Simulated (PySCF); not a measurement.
**SiN2H4: geometry relaxation**

The run: geometry relaxation of SiN2H4, SMILES N[Si]N. Method and program: PBE0-D3(BJ)/def2-SVP geometry optimisation, gas phase (PySCF 2.14.0).

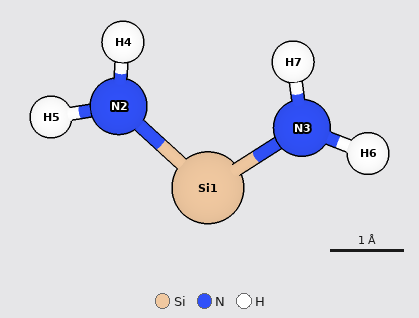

*The input geometry (ball-and-stick view, seen at a tilt; atoms are numbered from 1 in the order of the input).*

Bond lengths as drawn: H–N 0.99 to 1.02 Å and N–Si 1.70 to 1.75 Å.

**The input**
```
{"job": {"xc": "PBE0", "basis": "def2-SVP", "d3": "d3bj", "grid": 2, "kind": "geom", "shake": 0.01}, "charge": 0, "multiplicity": 1}
Si    -0.004768    -0.582107    -1.018490
N      1.292540    -0.128049    -0.019874
N     -1.320203     0.077436    -0.072467
H      1.254787     0.363889     0.863035
H      2.248598    -0.347120    -0.259128
H     -2.269832     0.025214    -0.335117
H     -1.170505     0.556734     0.819194
```

The first line tells a small driver script what to run in PySCF; the rest is the geometry in Å.

Hardware: 1 CPU thread, shared host.

Run as:
```bash
OMP_NUM_THREADS=1 python <driver script> task.json out
```

**Log**
```
step   0  E = -401.00730462  max force = 0.037113
step   1  E = -401.00902180  max force = 0.002351
step   2  E = -401.00906585  max force = 0.000765
step   3  E = -401.00907237  max force = 0.000531
step   4  E = -401.00907679  max force = 0.000197
optimisation converged
```

**Trajectory as extended XYZ (Å, eV, eV/Å), 5 frames, from step=0 to step=4**
```
7
Properties=species:S:1:pos:R:3:forces:R:3 step=0 energy=-10911.96456
Si   -0.0048   -0.5821   -1.0185   -1.0608  -0.0469  -0.3030
N     1.2925   -0.1280   -0.0199    0.5634   0.1604   0.4007
N    -1.3202    0.0774   -0.0725    1.9084   0.0347   0.4248
H     1.2548    0.3639    0.8630   -0.0612   0.1382   0.2160
H     2.2486   -0.3471   -0.2591    0.1409  -0.0921  -0.1263
H    -2.2698    0.0252   -0.3351   -1.2343  -0.0815  -0.3410
H    -1.1705    0.5567    0.8192   -0.2565  -0.1129  -0.2712
7
Properties=species:S:1:pos:R:3:forces:R:3 step=1 energy=-10912.01129
Si   -0.0124   -0.5647   -1.0221   -0.0448  -0.0617  -0.0424
N     1.3276   -0.1283   -0.0278    0.0992   0.0257   0.0308
N    -1.2982    0.0684   -0.0600   -0.1209   0.0340  -0.0493
H     1.3121    0.3739    0.8555   -0.0022  -0.0111   0.0042
H     2.2723   -0.3731   -0.3001    0.0043   0.0081  -0.0107
H    -2.2643   -0.0036   -0.3615    0.0709  -0.0077  -0.0011
H    -1.2176    0.5856    0.8095   -0.0065   0.0127   0.0684
7
Properties=species:S:1:pos:R:3:forces:R:3 step=2 energy=-10912.01249
Si   -0.0159   -0.5709   -1.0110   -0.0145  -0.0101  -0.0063
N     1.3349   -0.1298   -0.0284    0.0027   0.0119   0.0129
N    -1.3047    0.0733   -0.0563    0.0394   0.0229  -0.0117
H     1.3263    0.3704    0.8561    0.0005  -0.0009   0.0006
H     2.2778   -0.3691   -0.3118   -0.0047  -0.0058  -0.0064
H    -2.2640   -0.0018   -0.3737   -0.0033  -0.0043   0.0156
H    -1.2349    0.5861    0.8185   -0.0201  -0.0137  -0.0046
7
Properties=species:S:1:pos:R:3:forces:R:3 step=3 energy=-10912.01267
Si   -0.0167   -0.5705   -1.0112   -0.0032  -0.0013   0.0072
N     1.3350   -0.1293   -0.0292   -0.0008   0.0038   0.0020
N    -1.3042    0.0768   -0.0570    0.0273   0.0152  -0.0089
H     1.3290    0.3710    0.8553   -0.0032  -0.0013  -0.0020
H     2.2768   -0.3715   -0.3137   -0.0012  -0.0035  -0.0046
H    -2.2640   -0.0036   -0.3710   -0.0106  -0.0044   0.0064
H    -1.2365    0.5852    0.8203   -0.0084  -0.0085  -0.0001
7
Properties=species:S:1:pos:R:3:forces:R:3 step=4 energy=-10912.01279
Si   -0.0186   -0.5695   -1.0110    0.0072   0.0008   0.0041
N     1.3358   -0.1292   -0.0321   -0.0101  -0.0055  -0.0081
N    -1.3031    0.0838   -0.0577   -0.0046   0.0033   0.0004
H     1.3316    0.3718    0.8520    0.0040   0.0002  -0.0006
H     2.2760   -0.3760   -0.3180   -0.0010   0.0029   0.0024
H    -2.2645   -0.0060   -0.3645   -0.0021  -0.0020  -0.0027
H    -1.2377    0.5833    0.8247    0.0066   0.0003   0.0045
```

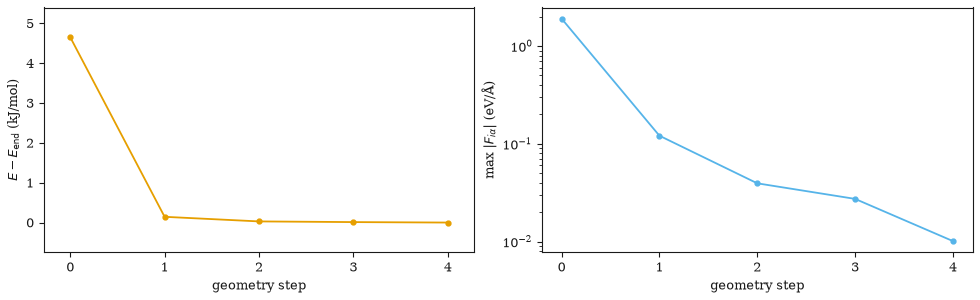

*Progress of the relaxation, step by step (steps are counted from 0).*

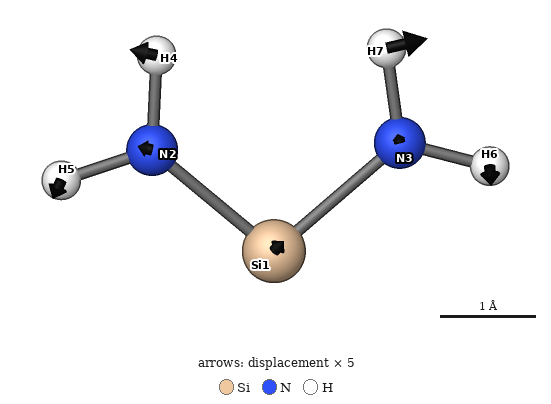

*The starting structure with the displacements as black arrows, magnified 5 times (ball-and-stick view, seen at a tilt). The two geometries are laid on each other by the best rigid fit.*

The atom that moves furthest after the best rigid fit is H7 (0.090 Å). Largest moves by element: H 0.090 Å, Si 0.032 Å, N 0.032 Å. Among the contacts that change: Si1–N2 1.699 → 1.728 Å, N3–H6 0.987 → 1.013 Å, Si1–N3 1.749 → 1.728 Å, N3–H7 1.023 → 1.016 Å. Among the angles that change: Si1–N3–H7 122.5° → 128.1°, Si1–N3–H6 124.0° → 120.3°. Over 4 geometry steps the energy falls by 4.65 kJ/mol. The largest force component goes from 1.9 to 0.01 eV/Å. (Atoms are counted from 1 in the order of the input.)

**Key numbers**

```json
{"quantity": "outcome", "value": "converged"}
{"quantity": "total energy", "value": "−401.009077 hartree"}
{"quantity": "dipole moment", "value": "2.43 D"}
{"quantity": "point group", "value": "C2v"}
{"quantity": "wall time", "value": "8.2 s"}
{"quantity": "peak memory", "value": "0.35 GiB"}
```

Hardware used: one thread of Arm Neoverse V2. The machine was shared with other jobs.
